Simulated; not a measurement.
# Al(111) with 4 layers of random Al-Ru, 2x2: scattering by chemical disorder

Aim: the residual resistivity of a random alloy, from Al(111) with 4 layers of random Al-Ru, 2x2 and longer regions.

Main program and level: unnamed code; plane-wave DFT, PBE, PAW files; ballistic transport by layer matching (Landauer), zero bias; PAW set soft_1.

### Step 1. The structure

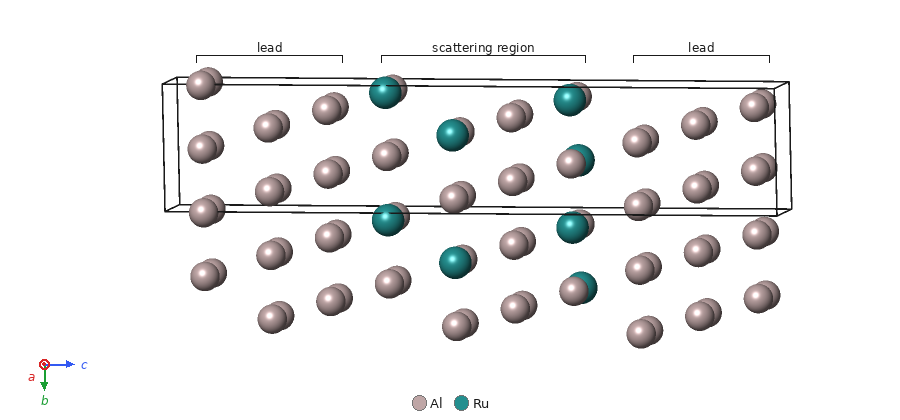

The starting structure, seen from the side, with the c axis across the page (aluminium light grey, ruthenium teal). 1×2×1 cells are drawn.

The cell holds 40 atoms: 36 Al and 4 Ru. Its edges and angles: a = 5.725 Å, b = 5.725 Å, c = 23.429 Å, α = 93.5°, β = 86.5°, γ = 120.0°. It derives from Al. Regions: lead, 24 atoms (24 Al); scattering region, 16 atoms (4 Ru and 12 Al). The structure is stacked along c, and the current runs across the ab planes.

### Step 2. With 4 alloy layers

In 4 layers a share of 0.25 of the sites is given to Ru at random. The layers about the cell's end stay perfect and serve as the lead. Disorder leaves little or no symmetry, which makes such runs dear. Energies from -0.05 to 0.05 eV in steps of 0.05 eV are too few for the program's thermal sum, so it prints no conductance; for a metal the transmission near the Fermi level serves, at a fraction of the cost.

input.yaml reads:

```yaml
crystal:
  lattice:
    - [5.7246940741, 0.0, 0.0]
    - [-2.862347037, 4.957730497, 0.0]
    - [1.4311735185, -0.8262884162, 23.3709656917]
  atoms:
    - { symbol: Al, position: [0.9916666667, 0.0083333333, 0.05] }
    - { symbol: Al, position: [0.9916666667, 0.5083333333, 0.05] }
    - { symbol: Al, position: [0.4916666667, 0.0083333333, 0.05] }
    - { symbol: Al, position: [0.4916666667, 0.5083333333, 0.05] }
    - { symbol: Al, position: [0.1416666667, 0.3583333333, 0.15] }
    - { symbol: Al, position: [0.1416666667, 0.8583333333, 0.15] }
    - { symbol: Al, position: [0.6416666667, 0.3583333333, 0.15] }
    - { symbol: Al, position: [0.6416666667, 0.8583333333, 0.15] }
    - { symbol: Al, position: [0.2916666667, 0.2083333333, 0.25] }
    - { symbol: Al, position: [0.2916666667, 0.7083333333, 0.25] }
    - { symbol: Al, position: [0.7916666667, 0.2083333333, 0.25] }
    - { symbol: Al, position: [0.7916666667, 0.7083333333, 0.25] }
    - { symbol: Ru, position: [0.9416666667, 0.0583333333, 0.35] }
    - { symbol: Al, position: [0.9416666667, 0.5583333333, 0.35] }
    - { symbol: Al, position: [0.4416666667, 0.0583333333, 0.35] }
    - { symbol: Al, position: [0.4416666667, 0.5583333333, 0.35] }
    - { symbol: Al, position: [0.0916666667, 0.4083333333, 0.45] }
    - { symbol: Al, position: [0.0916666667, 0.9083333333, 0.45] }
    - { symbol: Ru, position: [0.5916666667, 0.4083333333, 0.45] }
    - { symbol: Al, position: [0.5916666667, 0.9083333333, 0.45] }
    - { symbol: Al, position: [0.2416666667, 0.2583333333, 0.55] }
    - { symbol: Al, position: [0.2416666667, 0.7583333333, 0.55] }
    - { symbol: Al, position: [0.7416666667, 0.2583333333, 0.55] }
    - { symbol: Al, position: [0.7416666667, 0.7583333333, 0.55] }
    - { symbol: Ru, position: [0.8916666667, 0.1083333333, 0.65] }
    - { symbol: Al, position: [0.8916666667, 0.6083333333, 0.65] }
    - { symbol: Al, position: [0.3916666667, 0.1083333333, 0.65] }
    - { symbol: Ru, position: [0.3916666667, 0.6083333333, 0.65] }
    - { symbol: Al, position: [0.0416666667, 0.4583333333, 0.75] }
    - { symbol: Al, position: [0.0416666667, 0.9583333333, 0.75] }
    - { symbol: Al, position: [0.5416666667, 0.4583333333, 0.75] }
    - { symbol: Al, position: [0.5416666667, 0.9583333333, 0.75] }
    - { symbol: Al, position: [0.1916666667, 0.3083333333, 0.85] }
    - { symbol: Al, position: [0.1916666667, 0.8083333333, 0.85] }
    - { symbol: Al, position: [0.6916666667, 0.3083333333, 0.85] }
    - { symbol: Al, position: [0.6916666667, 0.8083333333, 0.85] }
    - { symbol: Al, position: [0.8416666667, 0.1583333333, 0.95] }
    - { symbol: Al, position: [0.8416666667, 0.6583333333, 0.95] }
    - { symbol: Al, position: [0.3416666667, 0.1583333333, 0.95] }
    - { symbol: Al, position: [0.3416666667, 0.6583333333, 0.95] }
kpoints:
  mp_grid: { grid: [5, 5, 1] }
hamiltonian:
  xc: pbe
  pseudopotentials: { kind: paw, paw: { folder: soft_1 } }
scf:
  occupations: { method: fermi_dirac, width: 0.1 }
output:
  transmission:
    leads: [[0, 4]]
    kmesh: [10, 10]
    e_range: [-0.05, 0.05]
    de: 0.05
  write_potential: true
  write_density: true
  volumetric_format: npy
```

The run is started by

```
dft run input.yaml --threads 4 --pin off --max-ram 15360MiB --backend cpu --events-out ev --progress --plain --runs-dir out
```

Numbers of over 12 decimals in the logs are rounded to 6 here.

Output:

```text
Engine: dft, aarch64-unknown-linux-gnu
Pseudopotentials: kind: paw
Pseudopotential: Al, paw, valence charge 3, recommended cutoff 420 eV (normal), soft_1/Al.paw
Pseudopotential: Ru, paw, valence charge 16, recommended cutoff 420 eV (normal), soft_1/Ru.paw
Functional definition: PBE
  parameter kappa = 0.804
  parameter beta = 0.066725
  exchange = pbe_x(kappa = kappa, mu = beta*pi^2/3)
  correlation = pbe_c(beta = beta)
Crystal: 40 atoms, lattice volume = 663.303 Å³
Basis set: ecut = 420 eV, 13043 PW (Γ)
Bands: 126, of which v1, the nominal top of the filled ones, is band 86 counted from 1 (85 counted from 0)
Symmetry: 2 space group operations
Space group: Cm (ITA 8), of the structure as read, at distance tolerance 8.7e-5 Å
k-points: 9 of 25 (time reversal used)
Non-local potential: Al, projectors of the file, l = 0: 2, l = 1: 2, l = 2: 1
Non-local potential: Ru, projectors of the file, l = 0: 3, l = 1: 2, l = 2: 2, l = 3: 1
PAW form: soft (Blöchl's): semilocal exchange-correlation on the pseudo side does not see the compensation charge
PAW one-centre angular grid: Al, 110 points (default); XC on 64 Gauss nodes
PAW one-centre angular grid: Ru, 590 points (default); XC on 64 Gauss nodes
Initial density: superposition of atomic densities (chi_scale 0.1, normalization cell, long waves of neutral atoms (reshape's long-wave potential 4.61 eV rms, cloud 2.67 Å wide))
Initial wavefunctions: pseudopotential atomic-orbital guess
Functional: x = pbe(κ = 0.804, μ = 0.219515), c = pbe(β = 0.066725)
SCF iter   1: F=—  HF=-42893.705515 eV  |F-HF|=—  |Δ(HF+E_count)|=         —  Δρ=1.40e-1  dr2=6.87e2  ethr=3.10e-3  ⟨swp⟩=7.0  Hψ=5095  notcnv=0  defer=5
preconditioner: auto → Kerker (q_TF=auto, 2.179 Å⁻¹)  [metal: Δε(μ)=0.033 eV  Ē_g=6.251 eV  σ=0.100 eV  W_gap=0.08  n_scr=94 (ndim 8)  ℏωp=17.1 eV  f_vac=0.000  D(μ)=23.27/eV (n_scr^D=172)]
SCF iter   2: F=—  HF=-42872.371332 eV  |F-HF|=—  |Δ(HF+E_count)|=    2.13e1  Δρ=5.80e-2  dr2=1.04e2  ethr=3.10e-3  ⟨swp⟩=3.3  Hψ=2650  notcnv=0  defer=34
SCF iter   3: F=—  HF=-42869.246252 eV  |F-HF|=—  |Δ(HF+E_count)|=    3.13e0  Δρ=2.30e-2  dr2=1.35e1  ethr=3.10e-3  ⟨swp⟩=3.3  Hψ=2015  notcnv=0  defer=35
SCF iter   4: F=—  HF=-42868.745509 eV  |F-HF|=—  |Δ(HF+E_count)|=   5.01e-1  Δρ=3.62e-3  dr2=2.01e-1  ethr=3.10e-3  ⟨swp⟩=2.0  Hψ=1482  notcnv=0  defer=44
SCF iter   5: F=—  HF=-42868.715373 eV  |F-HF|=—  |Δ(HF+E_count)|=   3.01e-2  Δρ=1.67e-3  dr2=4.11e-2  ethr=1.17e-4  ⟨swp⟩=1.9  Hψ=1591  notcnv=0  defer=65
SCF iter   6: F=—  HF=-42868.711640 eV  |F-HF|=—  |Δ(HF+E_count)|=   3.73e-3  Δρ=7.85e-4  dr2=1.37e-2  ethr=2.39e-5  ⟨swp⟩=1.0  Hψ=1063  notcnv=0  defer=65
SCF iter   7: F=—  HF=-42868.711209 eV  |F-HF|=—  |Δ(HF+E_count)|=   4.31e-4  Δρ=1.48e-4  dr2=7.81e-4  ethr=7.97e-6  ⟨swp⟩=1.0  Hψ=1063  notcnv=0  defer=65
SCF iter   8: F=—  HF=-42868.711207 eV  |F-HF|=—  |Δ(HF+E_count)|=   1.79e-6  Δρ=1.32e-4  dr2=6.23e-4  ethr=4.54e-7  ⟨swp⟩=1.0  Hψ=1063  notcnv=0  defer=65
SCF iter   9: F=—  HF=-42868.711218 eV  |F-HF|=—  |Δ(HF+E_count)|=   1.12e-5  Δρ=1.38e-5  dr2=6.26e-6  ethr=3.62e-7  ⟨swp⟩=1.0  Hψ=1063  notcnv=0  defer=65
SCF iter  10: F=—  HF=-42868.711272 eV  |F-HF|=—  |Δ(HF+E_count)|=   5.38e-5  Δρ=1.22e-5  dr2=7.47e-6  ethr=3.64e-9  ⟨swp⟩=1.0  Hψ=1117  notcnv=0  defer=65
SCF iter  11: F=-42868.711272 eV  HF=-42868.711272 eV  |F-HF|=2.25e-8  |Δ(HF+E_count)|=   1.24e-7  Δρ=6.83e-7  dr2=2.43e-8  ethr=5.81e-11  ⟨swp⟩=11.8  Hψ=3849  notcnv=0
SCF 1 converged in 11 iterations: F = -42868.711272 eV  dr2 = 2.43e-8
  greatest PAW one-centre occupation: 1.000 electrons in one spin orbital (limit 2), on the Ru atom at site 18 (counted from 0), in its partial waves of l = 0
transmission: 111 of 1054 steps passed
transmission: 213 of 1054 steps passed
[...]
transmission: 1054 of 1054 steps passed
SCF converged after 11 iterations
Free energy (F): -42868.711272 eV
Harris-Foulkes:  -42868.711272 eV  (|F-HF|=2.25e-8)
Internal energy: -42868.036547 eV  (E = F + TS)
E sigma→0 (E₀):  -42868.373910 eV
Entropy (-TS):   -0.674725 eV (-16.868 meV/atom)
Fermi energy:    8.903503 eV
--- Per-component energies (eV) ---
  E_band       = -605.967901
  E_kinetic    = 2632.725240
  E_local      = -20318.841242  (includes V_loc(G=0)·N_el)
  E_nonlocal   = 2017.384172
  E_hartree    = 9117.949808
  E_xc         = -2025.765500
  E_vxc        = -1895.522021  (∫ρ·V_xc dr)
  E_paw        = -30908.493774  (= ΣΔE_a)
  E_vpaw       = -1277.637010  (= ΣTr[D̂ρ^β])
  E_aug_tail   = 0.002684  (compensation charges beyond the density's cutoff)
  E_ewald      = -3382.997937
  E_smearing   = -0.674725  (= −TS)
  E_closure    = -0.000000  (closes the sum)
  Σ components = -42868.711272   (vs F -42868.711272, Δ=0.00e0)
--- Band table (eV; the first three rows and the last of 9) ---
  k-point 0: bands = [... 82 lower, 8.0909, 8.1533, 8.2496, 8.2635, 8.3111, 8.6051, 8.6771, 8.8190, ... 36 higher]
  k-point 1: bands = [... 82 lower, 8.2632, 8.3135, 8.4688, 8.5556, 8.6473, 8.7061, 8.7756, 8.8515, ... 36 higher]
  k-point 2: bands = [... 82 lower, 8.7901, 8.9257, 8.9477, 9.0332, 9.0844, 9.1044, 9.2480, 9.3291, ... 36 higher]
  k-point 8: bands = [... 82 lower, 8.8838, 8.8966, 9.0067, 9.0715, 9.1383, 9.1821, 9.2682, 9.3337, ... 36 higher]
--- Transmission ---
  basis      : 253 plane waves across, 34 finite elements along
  points     : 31, standing for a mesh of 10 x 10
  energies   : 3 from -0.050000 to 0.050000 eV about the Fermi level, 0.050000 eV apart; the leads are filled to 0.000000 eV, and channels, transmission and decay are at 0.000000 eV
  crystal 0  : Al4, at the sites [0, 4], period 2.3371 Å, over 14.02 Å; its Hamiltonian steps by up to 25.3 meV: too much for a lead, lay more layers or, if its atoms are ordered, name the step of that order
    offset         : up to 0.0000 Å between an atom of the period and one for which it stands
    channels       : 5.590000e0 a spin
    conductance    : none, the energies end too early or step too widely for 300 K: set another output.transmission.e_range or a lower de, or, where they end at an eighth of basis.ecutwfc, a higher one
  junction   : crystal 0 to crystal 0, 0.70 to 21.73 Å
    transmission   : 2.052778e0 a spin
    conductance    : none, the energies end too early or step too widely for 300 K: set another output.transmission.e_range or a lower de, or, where they end at an eighth of basis.ecutwfc, a higher one
```

Wall time 4 min (4 threads of Arm Neoverse V1, shared host); peak memory 2 GiB.

This step gave:

```
free energy                                    : -42868.7113 eV
energy at zero smearing                        : -42868.3739 eV
Fermi energy                                   : 8.904 eV
cell area                                      : 28.38 Å²
transmission per spin nearest the Fermi level  : 2.053
open channels per spin nearest the Fermi level : 5.59
step of the lead's potential                   : 25.3 meV
```

Per spin. Transmission, zone mean against energy, zero at the Fermi level:

```csv
energy (eV),"transmission, zone mean"
-0.0500,2.07
0.0000,2.05
0.0500,2.03
```

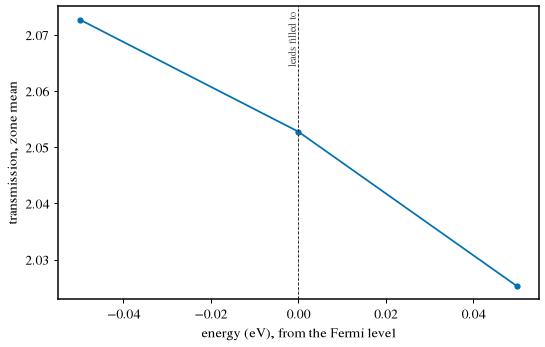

Transmission, zone mean, plotted against energy.

Per spin. Table of open channels, zone mean, lead by energy, zero at the Fermi level:

```csv
energy (eV),"open channels, zone mean, lead"
-0.0500,5.41
0.0000,5.59
0.0500,5.43
```

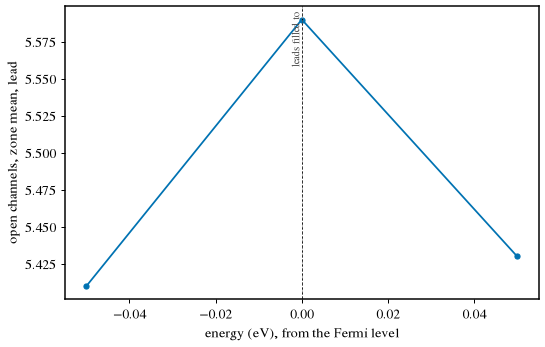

Open channels, zone mean, lead, plotted against energy.

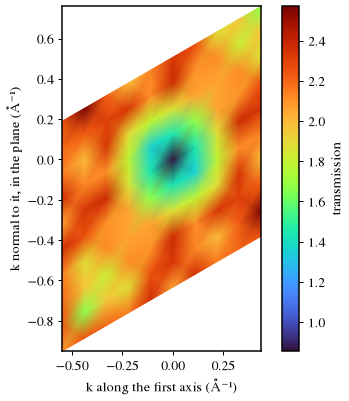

Transmission over k1 and k2. At 0.0000 eV from the Fermi level.

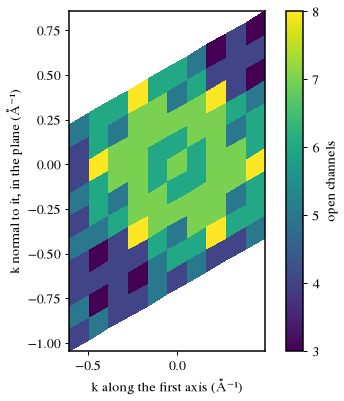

Open channels over k1 and k2. At 0.0000 eV from the Fermi level.

Over the solved energies the transmission per spin lies between 2.03 and 2.07, out of 5.48 channels of the lead on average (up to 5.59). The log calls the step of a lead's potential too much.

### Step 3. With 8 alloy layers

System of this step: Al(111) with 8 layers of random Al-Ru, 2x2. The cell holds 56 atoms: 48 Al and 8 Ru. Its edges and angles: a = 5.725 Å, b = 5.725 Å, c = 32.761 Å, α = 87.5°, β = 92.5°, γ = 120.0°. It derives from Al. Regions: lead, 24 atoms (24 Al); scattering region, 32 atoms (24 Al and 8 Ru). The structure is stacked along c, and the current runs across the ab planes.

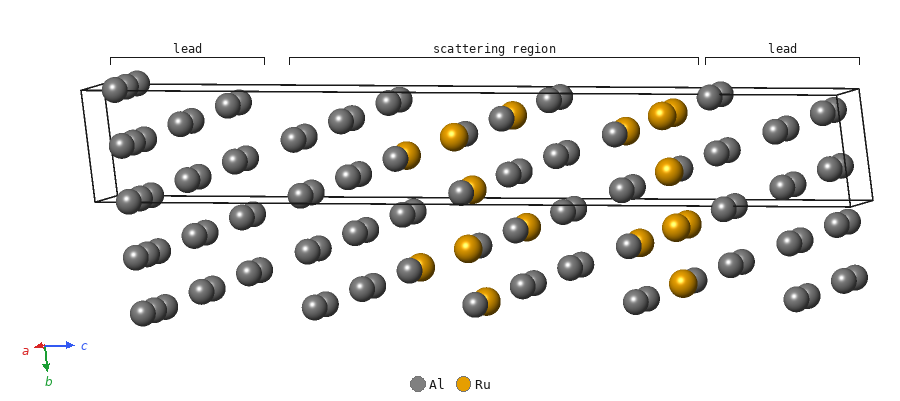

The cell of this step (aluminium grey, ruthenium orange). 1×2×1 cells are drawn. Some periodic images of atoms are drawn too.

input.yaml reads:

```yaml
crystal:
  lattice:
    - [5.7246940741, 0.0, 0.0]
    - [-2.862347037, 4.957730497, 0.0]
    - [-1.4311735185, 0.8262884162, 32.7193519684]
  atoms:
    - { symbol: Al, position: [0.005952381, 0.994047619, 0.0357142857] }
    - { symbol: Al, position: [0.005952381, 0.494047619, 0.0357142857] }
    - { symbol: Al, position: [0.505952381, 0.994047619, 0.0357142857] }
    - { symbol: Al, position: [0.505952381, 0.494047619, 0.0357142857] }
    - { symbol: Al, position: [0.1845238095, 0.3154761905, 0.1071428571] }
    - { symbol: Al, position: [0.1845238095, 0.8154761905, 0.1071428571] }
    - { symbol: Al, position: [0.6845238095, 0.3154761905, 0.1071428571] }
    - { symbol: Al, position: [0.6845238095, 0.8154761905, 0.1071428571] }
    - { symbol: Al, position: [0.3630952381, 0.1369047619, 0.1785714286] }
    - { symbol: Al, position: [0.3630952381, 0.6369047619, 0.1785714286] }
    - { symbol: Al, position: [0.8630952381, 0.1369047619, 0.1785714286] }
    - { symbol: Al, position: [0.8630952381, 0.6369047619, 0.1785714286] }
    - { symbol: Al, position: [0.0416666667, 0.9583333333, 0.25] }
    - { symbol: Al, position: [0.0416666667, 0.4583333333, 0.25] }
    - { symbol: Al, position: [0.5416666667, 0.9583333333, 0.25] }
    - { symbol: Al, position: [0.5416666667, 0.4583333333, 0.25] }
    - { symbol: Al, position: [0.2202380952, 0.2797619048, 0.3214285714] }
    - { symbol: Al, position: [0.2202380952, 0.7797619048, 0.3214285714] }
    - { symbol: Al, position: [0.7202380952, 0.2797619048, 0.3214285714] }
    - { symbol: Al, position: [0.7202380952, 0.7797619048, 0.3214285714] }
    - { symbol: Al, position: [0.3988095238, 0.1011904762, 0.3928571429] }
    - { symbol: Ru, position: [0.3988095238, 0.6011904762, 0.3928571429] }
    - { symbol: Al, position: [0.8988095238, 0.1011904762, 0.3928571429] }
    - { symbol: Al, position: [0.8988095238, 0.6011904762, 0.3928571429] }
    - { symbol: Ru, position: [0.0773809524, 0.9226190476, 0.4642857143] }
    - { symbol: Al, position: [0.0773809524, 0.4226190476, 0.4642857143] }
    - { symbol: Al, position: [0.5773809524, 0.9226190476, 0.4642857143] }
    - { symbol: Ru, position: [0.5773809524, 0.4226190476, 0.4642857143] }
    - { symbol: Ru, position: [0.255952381, 0.244047619, 0.5357142857] }
    - { symbol: Al, position: [0.255952381, 0.744047619, 0.5357142857] }
    - { symbol: Al, position: [0.755952381, 0.244047619, 0.5357142857] }
    - { symbol: Al, position: [0.755952381, 0.744047619, 0.5357142857] }
    - { symbol: Al, position: [0.4345238095, 0.0654761905, 0.6071428571] }
    - { symbol: Al, position: [0.4345238095, 0.5654761905, 0.6071428571] }
    - { symbol: Al, position: [0.9345238095, 0.0654761905, 0.6071428571] }
    - { symbol: Al, position: [0.9345238095, 0.5654761905, 0.6071428571] }
    - { symbol: Al, position: [0.1130952381, 0.8869047619, 0.6785714286] }
    - { symbol: Ru, position: [0.1130952381, 0.3869047619, 0.6785714286] }
    - { symbol: Al, position: [0.6130952381, 0.8869047619, 0.6785714286] }
    - { symbol: Al, position: [0.6130952381, 0.3869047619, 0.6785714286] }
    - { symbol: Ru, position: [0.2916666667, 0.2083333333, 0.75] }
    - { symbol: Al, position: [0.2916666667, 0.7083333333, 0.75] }
    - { symbol: Ru, position: [0.7916666667, 0.2083333333, 0.75] }
    - { symbol: Ru, position: [0.7916666667, 0.7083333333, 0.75] }
    - { symbol: Al, position: [0.4702380952, 0.0297619048, 0.8214285714] }
    - { symbol: Al, position: [0.4702380952, 0.5297619048, 0.8214285714] }
    - { symbol: Al, position: [0.9702380952, 0.0297619048, 0.8214285714] }
    - { symbol: Al, position: [0.9702380952, 0.5297619048, 0.8214285714] }
    - { symbol: Al, position: [0.1488095238, 0.8511904762, 0.8928571429] }
    - { symbol: Al, position: [0.1488095238, 0.3511904762, 0.8928571429] }
    - { symbol: Al, position: [0.6488095238, 0.8511904762, 0.8928571429] }
    - { symbol: Al, position: [0.6488095238, 0.3511904762, 0.8928571429] }
    - { symbol: Al, position: [0.3273809524, 0.1726190476, 0.9642857143] }
    - { symbol: Al, position: [0.3273809524, 0.6726190476, 0.9642857143] }
    - { symbol: Al, position: [0.8273809524, 0.1726190476, 0.9642857143] }
    - { symbol: Al, position: [0.8273809524, 0.6726190476, 0.9642857143] }
kpoints:
  mp_grid: { grid: [5, 5, 1] }
hamiltonian:
  xc: pbe
  pseudopotentials: { kind: paw, paw: { folder: soft_1 } }
scf:
  occupations: { method: fermi_dirac, width: 0.1 }
output:
  transmission:
    leads: [[0, 4]]
    kmesh: [10, 10]
    e_range: [-0.05, 0.05]
    de: 0.05
  write_potential: true
  write_density: true
  volumetric_format: npy
```

Output:

```text
[...]
Crystal: 56 atoms, lattice volume = 928.624 Å³
Basis set: ecut = 420 eV, 18271 PW (Γ)
Bands: 192, of which v1, the nominal top of the filled ones, is band 136 counted from 1 (135 counted from 0)
Symmetry: 1 space group operations
[...]
k-points: 13 of 25 (time reversal used)
[...]
SCF iter   1: F=—  HF=-72877.594512 eV  |F-HF|=—  |Δ(HF+E_count)|=         —  Δρ=1.49e-1  dr2=1.81e3  ethr=3.10e-3  ⟨swp⟩=6.7  Hψ=10738  notcnv=0  defer=11
[...]
SCF iter  12: F=-72834.191841 eV  HF=-72834.191841 eV  |F-HF|=3.64e-9  |Δ(HF+E_count)|=   9.46e-9  Δρ=5.66e-7  dr2=4.71e-9  ethr=3.68e-11  ⟨swp⟩=12.5  Hψ=7737  notcnv=0
SCF 1 converged in 12 iterations: F = -72834.191841 eV  dr2 = 4.71e-9
[...]
transmission: 255 of 2548 steps passed
transmission: 513 of 2548 steps passed
[...]
transmission: 2548 of 2548 steps passed
SCF converged after 12 iterations
Free energy (F): -72834.191841 eV
[...]
Internal energy: -72832.991413 eV  (E = F + TS)
E sigma→0 (E₀):  -72833.591627 eV
Entropy (-TS):   -1.200428 eV (-21.436 meV/atom)
Fermi energy:    9.285351 eV
[...]
--- Band table (eV; the first three rows and the last of 13) ---
  k-point 0: bands = [... 132 lower, 8.8355, 8.8551, 8.9254, 8.9619, 8.9742, 9.0120, 9.1312, 9.1715, ... 52 higher]
  k-point 1: bands = [... 132 lower, 8.8363, 8.9118, 8.9681, 9.0074, 9.1288, 9.1752, 9.2187, 9.2385, ... 52 higher]
  k-point 2: bands = [... 132 lower, 9.2604, 9.2925, 9.3328, 9.3576, 9.3733, 9.4198, 9.4700, 9.5493, ... 52 higher]
  k-point 12: bands = [... 132 lower, 9.1184, 9.1675, 9.2299, 9.2713, 9.3556, 9.3660, 9.4033, 9.4589, ... 52 higher]
--- Transmission ---
  basis      : 253 plane waves across, 49 finite elements along
  points     : 52, standing for a mesh of 10 x 10
[...]
channels       : 5.590000e0 a spin
[...]
junction   : crystal 0 to crystal 0, 3.04 to 33.42 Å
    transmission   : 1.379688e0 a spin
[...]
```

Run time: 10 min. Hardware: 4 threads; peak memory 4.1 GiB; 34 min of CPU time.

This step gave:

```yaml
free_energy: -72834.1918 eV
energy_at_zero_smearing: -72833.5916 eV
fermi_energy: 9.285 eV
transmission_per_spin_nearest_the_fermi_level: 1.380
step_of_the_lead_s_potential: 19 meV
```

Per spin. Table of transmission, zone mean by energy, zero at the Fermi level:

```csv
energy (eV),"transmission, zone mean"
-0.0500,1.38
0.0000,1.38
0.0500,1.37
```

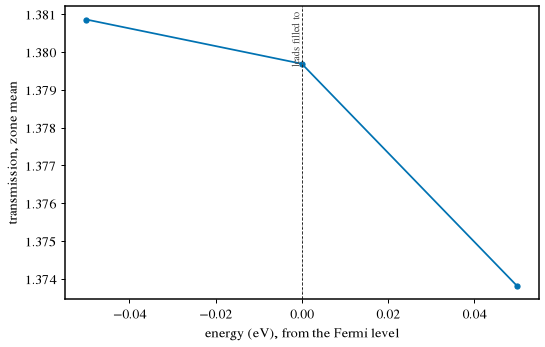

Transmission, zone mean, plotted against energy.

Over the solved energies the transmission per spin lies between 1.37 and 1.38, out of 5.49 channels of the lead on average (up to 5.59).

(Part 1 of 2 ends here.)

[Logs are printed without paths, hosts, clocks, repeated set-up lines and the standing remarks that a program may print on its own settings, such as how far it seeks lower states.]

[Hosts, paths, dates, database ids (printed as entryN), source tags and the programs' standing remarks are cut or masked in the printed files.]
